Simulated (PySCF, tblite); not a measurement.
**C₇H₁₄AsB: geometry, infrared bands and NMR shifts**

What infrared bands and NMR shifts should C₇H₁₄AsB (`C=CCC#CC[BH2-][AsH2+]C`) show?

The runs use tblite 0.8.0 and PySCF 2.14.0, with density-fitted response routines of our own; the level of theory stands in each step. All values are computed, except where a source is named. Atoms are numbered from 0 throughout.

## Step 1: The molecule as given

23 atoms, charge 0, multiplicity 1; geometry from: force field or distance geometry start.

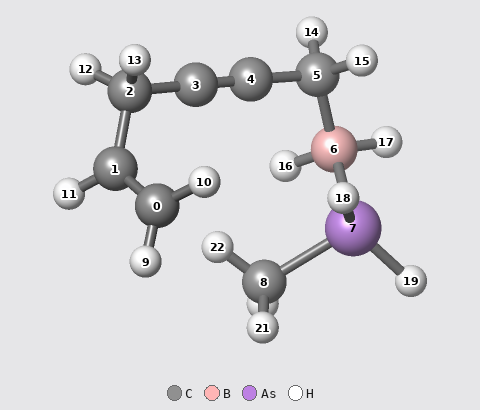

The starting geometry (carbon grey, boron pink, arsenic purple, hydrogen white), atoms numbered.

## Step 2: Optimising the geometry with GFN2-xTB

What the job is given:

```
{"job": {"kind": "relax", "xc": "GFN2-xTB", "basis": "xTB"}, "charge": 0, "multiplicity": 1}
C      1.685100     1.446200     1.774200
C      2.457400     1.042500     0.764700
C      2.727600    -0.423000     0.521200
C      1.490200    -1.075700     0.058900
C      0.471600    -1.618600    -0.287800
C     -0.782600    -2.250000    -0.727600
B     -1.785500    -1.151400    -1.328600
As    -2.358700     0.183900     0.137800
C     -1.345900     1.731800    -0.521200
H      1.512900     2.508400     1.944400
H      1.182400     0.732700     2.427200
H      2.943100     1.774500     0.145700
H      3.485800    -0.523400    -0.262300
H      3.093000    -0.910900     1.440100
H     -0.555700    -2.998300    -1.502000
H     -1.252300    -2.753900     0.155100
H     -1.266100    -0.569800    -2.224300
H     -2.758000    -1.710900    -1.742100
H     -1.630900    -0.139400     1.482100
H     -3.838400     0.627600    -0.101600
H     -1.722900     2.028600    -1.524200
H     -1.489900     2.587500     0.178200
H     -0.267000     1.488500    -0.570200
```

Started as:

```bash
OMP_NUM_THREADS=1 python probes_run.py task.json out
```

One launch serves the whole session: the jobs run in the order shown.

The log of the run:

```text
step      E/eV     max force
  0    -695.85159    2.026
  1    -696.04149    1.556
  2    -696.28716    3.079
  3    -696.36226    4.460
  4    -696.53736    1.641
  5    -696.64564    1.110
  6    -696.71662    1.056
  7    -696.75643    0.475
  8    -696.78469    0.524
  9    -696.81466    0.524
 10    -696.83407    0.415
 11    -696.84693    0.271
 12    -696.85405    0.207
 13    -696.85864    0.167
 14    -696.86240    0.128
 15    -696.86538    0.106
 16    -696.86789    0.154
 17    -696.87058    0.189
 18    -696.87338    0.162
 19    -696.87606    0.110
 20    -696.87861    0.110
 21    -696.88094    0.118
 22    -696.88284    0.098
 23    -696.88419    0.075
 24    -696.88524    0.080
 25    -696.88652    0.114
 26    -696.88839    0.148
 27    -696.89079    0.154
 28    -696.89324    0.131
 29    -696.89547    0.102
 30    -696.89761    0.112
 31    -696.89964    0.119
 32    -696.90131    0.092
 33    -696.90257    0.101
 34    -696.90364    0.103
 35    -696.90491    0.107
 36    -696.90653    0.119
 37    -696.90824    0.106
 38    -696.90957    0.080
 39    -696.91038    0.068
 40    -696.91089    0.053
 41    -696.91133    0.053
 42    -696.91176    0.048
 43    -696.91217    0.050
 44    -696.91249    0.050
 45    -696.91275    0.040
 46    -696.91299    0.034
 47    -696.91327    0.043
 48    -696.91360    0.055
 49    -696.91396    0.055
 50    -696.91432    0.041
 51    -696.91469    0.053
 52    -696.91504    0.053
 53    -696.91536    0.054
 54    -696.91562    0.049
 55    -696.91585    0.041
 56    -696.91611    0.049
 57    -696.91646    0.066
 58    -696.91691    0.078
 59    -696.91748    0.069
 60    -696.91811    0.075
 61    -696.91883    0.079
 62    -696.91966    0.071
 63    -696.92055    0.079
 64    -696.92137    0.070
 65    -696.92201    0.066
 66    -696.92254    0.064
 67    -696.92306    0.061
 68    -696.92362    0.060
 69    -696.92413    0.057
 70    -696.92458    0.058
 71    -696.92503    0.060
 72    -696.92554    0.063
 73    -696.92612    0.064
 74    -696.92673    0.058
 75    -696.92730    0.047
 76    -696.92785    0.055
 77    -696.92839    0.058
 78    -696.92895    0.067
 79    -696.92950    0.067
 80    -696.92999    0.051
 81    -696.93039    0.038
 82    -696.93071    0.045
 83    -696.93103    0.056
 84    -696.93134    0.051
 85    -696.93158    0.031
 86    -696.93176    0.028
 87    -696.93194    0.040
 88    -696.93217    0.054
 89    -696.93245    0.050
 90    -696.93270    0.035
 91    -696.93292    0.041
 92    -696.93315    0.053
 93    -696.93351    0.080
 94    -696.93401    0.096
 95    -696.93459    0.076
 96    -696.93521    0.046
 97    -696.93577    0.047
 98    -696.93622    0.070
 99    -696.93697    0.075
100    -696.93774    0.068
101    -696.93842    0.063
102    -696.93904    0.076
103    -696.93963    0.091
104    -696.94042    0.083
105    -696.94137    0.060
106    -696.94215    0.094
107    -696.94257    0.232
108    -696.94314    0.056
109    -696.94356    0.089
110    -696.94407    0.097
111    -696.94452    0.056
112    -696.94506    0.054
113    -696.94547    0.054
114    -696.94577    0.063
115    -696.94601    0.042
116    -696.94622    0.025
117    -696.94639    0.025
118    -696.94647    0.024
119    -696.94660    0.025
120    -696.94676    0.030
121    -696.94700    0.028
122    -696.94724    0.026
123    -696.94747    0.031
124    -696.94768    0.033
125    -696.94794    0.033
126    -696.94828    0.032
127    -696.94870    0.040
128    -696.94911    0.051
129    -696.94965    0.067
130    -696.95022    0.056
131    -696.95103    0.041
132    -696.95130    0.042
133    -696.95161    0.034
134    -696.95178    0.032
135    -696.95196    0.026
136    -696.95209    0.028
137    -696.95223    0.032
138    -696.95235    0.027
139    -696.95244    0.017
140    -696.95249    0.016
141    -696.95253    0.016
142    -696.95258    0.014
143    -696.95262    0.014
144    -696.95266    0.014
145    -696.95269    0.011
146    -696.95272    0.011
147    -696.95275    0.009
```

The steps of the relaxation: (not every step is listed)

| step | energy from step 0 (eV) | largest force (eV/Å) |
| --- | --- | --- |
| 0 | 0.0000 | 2.0255 |
| 1 | -0.1899 | 1.5557 |
| 2 | -0.4356 | 3.0789 |
| 3 | -0.5107 | 4.4602 |
| 4 | -0.6858 | 1.6405 |
| 5 | -0.7940 | 1.1104 |
| 6 | -0.8650 | 1.0558 |
| 7 | -0.9048 | 0.4748 |
| 8 | -0.9331 | 0.5239 |
| 21 | -1.0294 | 0.1178 |
| 34 | -1.0521 | 0.1032 |
| 47 | -1.0617 | 0.0429 |
| 60 | -1.0665 | 0.0750 |
| 73 | -1.0745 | 0.0638 |
| 86 | -1.0802 | 0.0282 |
| 99 | -1.0854 | 0.0750 |
| 112 | -1.0935 | 0.0542 |
| 125 | -1.0964 | 0.0330 |
| 138 | -1.1008 | 0.0270 |
| 142 | -1.1010 | 0.0140 |
| 143 | -1.1010 | 0.0140 |
| 144 | -1.1011 | 0.0144 |
| 145 | -1.1011 | 0.0114 |
| 146 | -1.1011 | 0.0108 |
| 147 | -1.1012 | 0.0093 |

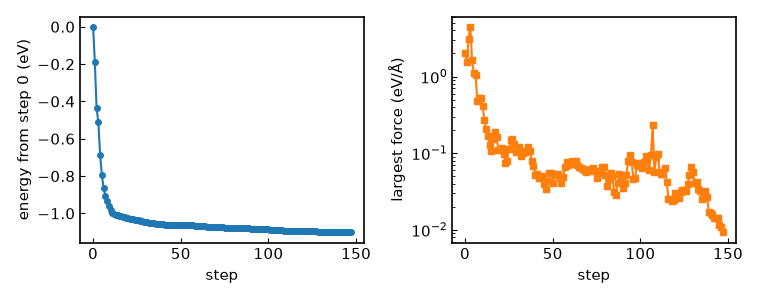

Energy and largest force along the relaxation.

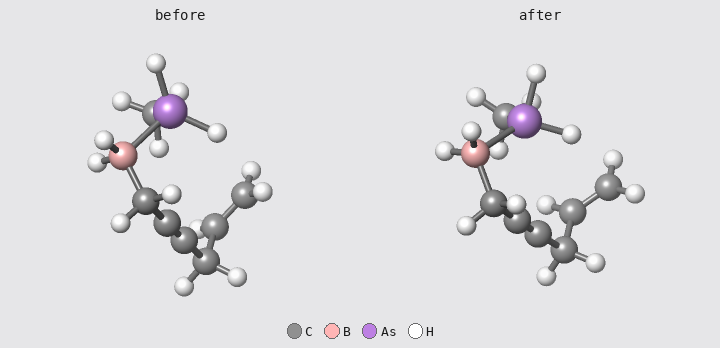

The geometry before (left) and after (right).

Close pairs (by a distance rule), those that changed most:

| bond | before (Å) | after (Å) | change (Å) |
| --- | --- | --- | --- |
| B6–As7 | 2.064 | 2.150 | +0.086 |
| As7–H18 | 1.562 | 1.484 | -0.078 |
| As7–H19 | 1.563 | 1.496 | -0.067 |
| C5–B6 | 1.604 | 1.636 | +0.032 |
| C8–H21 | 1.115 | 1.089 | -0.026 |
| C5–H15 | 1.120 | 1.095 | -0.025 |
| C4–C5 | 1.471 | 1.448 | -0.023 |
| C8–H20 | 1.112 | 1.092 | -0.020 |

The final coordinates are the input of the step that follows.

## Step 3: Infrared spectrum with GFN2-xTB

What the job is given:

```
{"job": {"kind": "ir", "xc": "GFN2-xTB", "basis": "xTB"}, "charge": 0, "multiplicity": 1}
C      1.569491     1.475526     2.036250
C      2.059318     1.048747     0.886685
C      2.480929    -0.369798     0.631847
C      1.366498    -1.091070     0.027004
C      0.429166    -1.680159    -0.443024
C     -0.707475    -2.409377    -0.965489
B     -1.918433    -1.397193    -1.396265
As    -1.876073     0.212407     0.028813
C     -1.079944     1.823287    -0.723132
H      1.247105     2.493743     2.179794
H      1.486644     0.824461     2.892153
H      2.137894     1.720018     0.040447
H      3.343705    -0.399632    -0.040450
H      2.749291    -0.861040     1.572341
H     -0.382470    -3.002506    -1.823319
H     -1.032536    -3.113548    -0.192715
H     -1.710108    -0.767913    -2.390177
H     -3.008392    -1.865291    -1.336396
H     -1.241033     0.206451     1.370384
H     -3.136743     0.830142     0.545755
H     -1.688040     2.145300    -1.571474
H     -1.007361     2.632267     0.001633
H     -0.086185     1.572163    -1.092943
```

The log of the run:

```text
mode    cm-1     km/mol
  1      13.6      2.30
  2      41.1      2.59
  3      48.1      0.95
  4      56.8      0.66
  5      88.4      1.32
  6     119.3      1.96
  7     138.5      2.82
  8     161.9      1.38
  9     201.0      2.49
 10     208.9      3.20
 11     273.9      1.18
 12     285.7      1.00
 13     300.0     19.00
 14     364.7      1.78
 15     416.1      2.87
 16     449.9      5.84
 17     593.3     74.42
 18     616.3      1.01
 19     621.7      2.29
 20     646.1     36.53
 21     685.1      6.86
 22     778.8      2.12
 23     806.5      9.23
 24     851.9    209.32
 25     870.9      0.90
 26     888.5      9.28
 27     889.7     91.58
 28     902.8      6.94
 29     950.4      8.96
 30     960.5     54.19
 31     964.0    208.69
 32    1021.4     20.93
 33    1032.6     24.24
 34    1082.7      1.43
 35    1133.7      6.08
 36    1175.0     45.32
 37    1188.8      8.64
 38    1194.5     45.93
 39    1243.0     36.34
 40    1268.4      6.27
 41    1291.0      4.74
 42    1295.6      6.33
 43    1410.9      2.44
 44    1426.5      1.04
 45    1438.8      2.97
 46    1449.3      0.75
 47    1457.9      3.05
 48    1709.7     12.95
 49    1951.6    619.09
 50    2027.5    475.33
 51    2375.2     21.98
 52    2401.4    153.01
 53    2466.7    195.98
 54    2928.7     46.23
 55    2937.6     33.79
 56    2948.6     42.92
 57    2956.6     19.19
 58    2966.5     60.86
 59    2985.9      7.47
 60    2994.6     19.28
 61    3045.3     41.24
 62    3089.4     20.27
 63    3113.4     57.05
```

Which atoms move in the most intense modes:

| cm⁻¹ | km/mol | atoms |
| --- | --- | --- |
| 593 | 74.4 | C8 54 %, As7 19 % |
| 852 | 209.3 | H21 32 %, C8 14 %, H18 14 %, H20 13 % |
| 890 | 91.6 | H22 24 %, H19 24 %, H20 17 %, C8 14 % |
| 964 | 208.7 | H19 24 %, H18 22 %, H16 14 % |
| 1952 | 619.1 | H19 99 % |
| 2028 | 475.3 | H18 99 % |
| 2401 | 153.0 | H16 92 % |
| 2467 | 196.0 | H17 92 % |

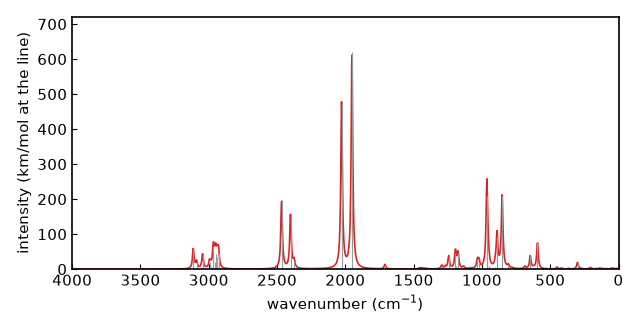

The infrared spectrum from these modes, unscaled. Lines are broadened to a width of 14 cm⁻¹ (Lorentzian).

## Step 4: NMR shieldings: PBE0/pcSseg-1

Same as in step 3 but for these lines:

```diff
@@ -1,2 +1,2 @@
-{"job": {"kind": "ir", "xc": "GFN2-xTB", "basis": "xTB"}, "charge": 0, "multiplicity": 1}
+{"job": {"kind": "nmr", "xc": "PBE0", "basis": "pcSseg-1"}, "charge": 0, "multiplicity": 1}
 C      1.569491     1.475526     2.036250
```

With the program's defaults for keys left out, this is: GIAO PBE0/pcSseg-1 NMR shielding, non-relativistic, gas phase.

The log of the run:

```text
coarse grid: 83384 points
cycle   1  E = -2534.7606712555  dE =  1.053e-01  |g| = 8.900e-01  |ddm| = 4.711e+00
cycle   2  E = -2534.7497375574  dE =  1.093e-02  |g| = 8.177e-01  |ddm| = 1.395e+00
cycle   3  E = -2534.8559339984  dE = -1.062e-01  |g| = 1.712e-01  |ddm| = 8.020e-01
cycle   4  E = -2534.8597674958  dE = -3.833e-03  |g| = 1.146e-01  |ddm| = 2.078e-01
cycle   5  E = -2534.8628789202  dE = -3.111e-03  |g| = 1.435e-02  |ddm| = 9.631e-02
cycle   6  E = -2534.8629288694  dE = -4.995e-05  |g| = 4.016e-03  |ddm| = 1.699e-02
cycle   7  E = -2534.8629327585  dE = -3.889e-06  |g| = 1.239e-03  |ddm| = 4.371e-03
final grid: 177952 points
cycle   8  E = -2534.8629788829  dE =  3.058e-07  |g| = 1.817e-03  |ddm| = 4.583e-03
cycle   9  E = -2534.8629774506  dE =  1.432e-06  |g| = 2.986e-03  |ddm| = 3.677e-03
cycle  10  E = -2534.8629797176  dE = -2.267e-06  |g| = 1.879e-04  |ddm| = 2.325e-03
cycle  11  E = -2534.8629797261  dE = -8.496e-09  |g| = 4.387e-05  |ddm| = 2.020e-04
cycle  12  E = -2534.8629797265  dE = -4.165e-10  |g| = 1.623e-05  |ddm| = 4.627e-05
converged SCF energy = -2534.8629797265

GIAO shielding tensors (ppm)
atom      isotropic    diamagn.    paramagn.     s11        s22        s33       span
  0 C       64.576     256.593    -192.017    -48.384     81.733    160.379    208.763
  1 C       40.500     259.308    -218.808    -87.285     48.024    160.761    248.045
  2 C      159.837     252.982     -93.144    147.514    159.480    172.518     25.004
  3 C      106.501     270.257    -163.756     23.374     35.217    260.914    237.540
  4 C       86.676     269.776    -183.100     -9.242     12.698    256.572    265.815
  5 C      182.782     251.429     -68.647    173.721    178.419    196.205     22.484
  6 B      118.212     185.332     -67.120     93.462    118.809    142.365     48.904
  7 As    1593.660    2880.663   -1287.003   1504.269   1531.139   1745.572    241.303
  8 C      179.437     252.763     -73.325    171.185    176.427    190.700     19.515
  9 H       26.473      31.672      -5.199     22.938     26.390     30.090      7.152
 10 H       26.306      32.784      -6.477     22.370     26.294     30.255      7.885
 11 H       25.306      33.999      -8.693     22.068     26.510     27.340      5.272
 12 H       28.680      29.649      -0.969     24.367     26.700     34.972     10.606
 13 H       28.635      31.139      -2.504     24.593     26.884     34.427      9.834
 14 H       30.115      28.001       2.114     24.926     27.453     37.967     13.040
 15 H       29.969      29.679       0.290     25.276     27.935     36.696     11.421
 16 H       29.016      29.873      -0.857     24.709     28.384     33.956      9.247
 17 H       29.034      29.278      -0.244     24.507     28.641     33.953      9.446
 18 H       27.350      34.563      -7.213     20.595     22.966     38.487     17.892
 19 H       27.852      30.927      -3.075     20.548     22.226     40.782     20.233
 20 H       30.558      30.220       0.338     25.175     27.503     38.995     13.820
 21 H       30.372      32.307      -1.935     25.473     26.707     38.936     13.463
 22 H       30.098      35.140      -5.043     25.162     28.655     36.476     11.315
```

Run time: 2 min. Hardware: 1 thread of Intel Xeon at 2.70GHz, shared host; peak memory 1.1 GiB.

The references, computed at this level on geometries of the same kind, shield at (ppm): 1H TMS 31.72, 13C TMS 186.9, 11B BF3·OEt2 100.1, 75As AsH3 1989. Their shielding less the atom's gives the shift. The references are single molecules in the gas phase. Shifts against hydride references such as AlH4− lie on their own scale. Atoms listed in one row are averaged.

| atoms | environment | σ (ppm) | δ (ppm) |
| --- | --- | --- | --- |
| C1 | alkene CH | 40.5 | 146.4 |
| C0 | terminal =CH2 carbon | 64.6 | 122.3 |
| C4 | alkyne carbon | 86.7 | 100.2 |
| C3 | alkyne carbon | 106.5 | 80.4 |
| C2 | allylic sp3 CH2 | 159.8 | 27.1 |
| C8 | methyl carbon bonded to As | 179.4 | 7.5 |
| C5 | propargylic sp3 CH2 bonded to B | 182.8 | 4.1 |
| H11 | hydrogen on an alkene CH | 25.31 | 6.41 |
| H10 | hydrogen on a terminal =CH2 carbon | 26.31 | 5.41 |
| H9 | hydrogen on a terminal =CH2 carbon | 26.47 | 5.24 |
| H18, H19 | hydrogen on an arsenic bonded to C, B | 27.60 | 4.12 |
| H12, H13 | hydrogen on an allylic sp3 CH2 | 28.66 | 3.06 |
| H16, H17 | hydrogen on a boron bonded to C, As | 29.02 | 2.69 |
| H14, H15 | hydrogen on a propargylic sp3 CH2 bonded to B | 30.04 | 1.67 |
| H20, H21, H22 | hydrogen on a methyl carbon bonded to As | 30.34 | 1.37 |
| B6 | boron bonded to C, As, 2 H | 118.2 | -18.1 |
| As7 | arsenic bonded to C, B, 2 H | 1594 | 395 |

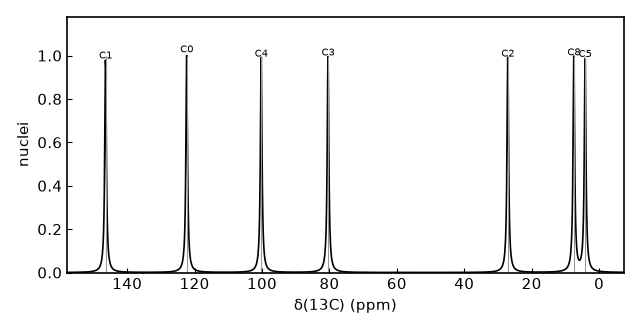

13C lines at the computed shifts, without couplings. Lines are broadened to a width of 0.57 ppm (Lorentzian).

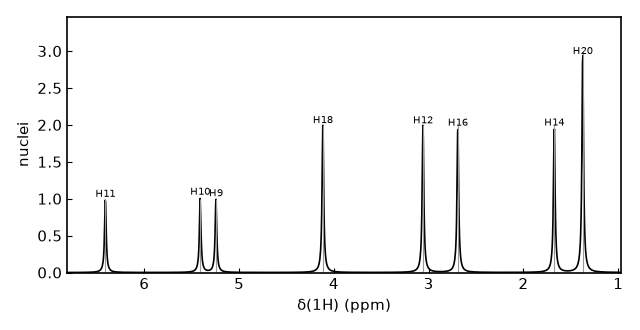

1H lines at the computed shifts, without couplings. Lines are broadened to a width of 0.02 ppm (Lorentzian).

Charges from the same density, by scheme (e):

| atoms | Mulliken | IAO | Hirshfeld | ESP fit |
| --- | --- | --- | --- | --- |
| C0 | -0.15 | -0.33 | -0.10 | -0.61 |
| C1 | -0.26 | -0.12 | -0.03 | 0.04 |
| C2 | -0.14 | -0.27 | -0.06 | -0.23 |
| C3 | -0.20 | -0.12 | -0.08 | -0.04 |
| C4 | -0.15 | -0.05 | -0.06 | -0.22 |
| C5 | -0.29 | -0.39 | -0.13 | -0.15 |
| B6 | 0.08 | -0.36 | -0.06 | 0.07 |
| As7 | -0.01 | 0.70 | 0.37 | 0.40 |
| C8 | -0.41 | -0.61 | -0.15 | -0.45 |

IAO charges:

C0 -0.33; C1 -0.12; C2 -0.27; C3 -0.12; C4 -0.05; C5 -0.39; B6 -0.36; As7 0.70; C8 -0.61; H9 0.15; H10 0.14; H11 0.14; H12 0.17; H13 0.16; H14 0.17; H15 0.16; H16 0.00; H17 0.00; H18 -0.01; H19 -0.03; H20 0.16; H21 0.16; H22 0.17

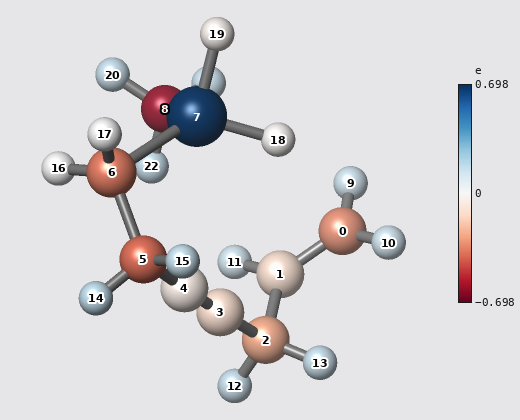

IAO charges, as colours on the atoms.

Mayer bond orders: C0–C1 1.97, C1–C2 1.06, C2–C3 1.06, C3–C4 2.65, C4–C5 1.15, C5–B6 0.88, B6–As7 0.60, As7–C8 1.05.

## Step 5: Results

| quantity | value |
| --- | --- |
| strongest single infrared mode (GFN2-xTB) | 1952 cm⁻¹, 619 km/mol |
| zero-point energy (GFN2-xTB) | 111.8 kcal/mol |
| 13C shifts against TMS (PBE0/pcSseg-1) | 146.4, 122.3, 100.2, 80.4, 27.1, 7.5, 4.1 ppm |
| 1H shifts against TMS (PBE0/pcSseg-1, means over atoms taken as alike) | 6.41, 5.41, 5.24, 4.12, 3.06, 2.69, 1.67, 1.37 ppm |
| 11B shifts against BF3·OEt2 (PBE0/pcSseg-1) | -18.1 ppm |
| 75As shifts against AsH3 (PBE0/pcSseg-1) | 395 ppm |

In words: The optimisation took 147 steps and gained 1.101 eV; among the close pairs (by a distance rule), B6–As7 changed most, from 2.064 to 2.150 Å. No mode is imaginary among the 63: a minimum at this level. The strongest single mode, at 1952 cm⁻¹, moves mainly H19. GFN2-xTB is a fitted tight-binding method: band positions and strengths are rough. Its intensities can rank the bands wrongly. C1 (alkene CH) lies farthest downfield among carbon, at 146.4 ppm; as expected for a trigonal carbon in a double bond. The most deshielded hydrogen is H11 (hydrogen on an alkene CH), at 6.41 ppm: attached to an sp2 carbon and in the plane of the double bond. At PBE0/pcSseg-1: Shielding is most anisotropic at C4 (span 266 ppm, paramagnetic term -183 ppm). Spin-orbit coupling is left out, which matters for shieldings and couplings at and beside the heavy atoms.
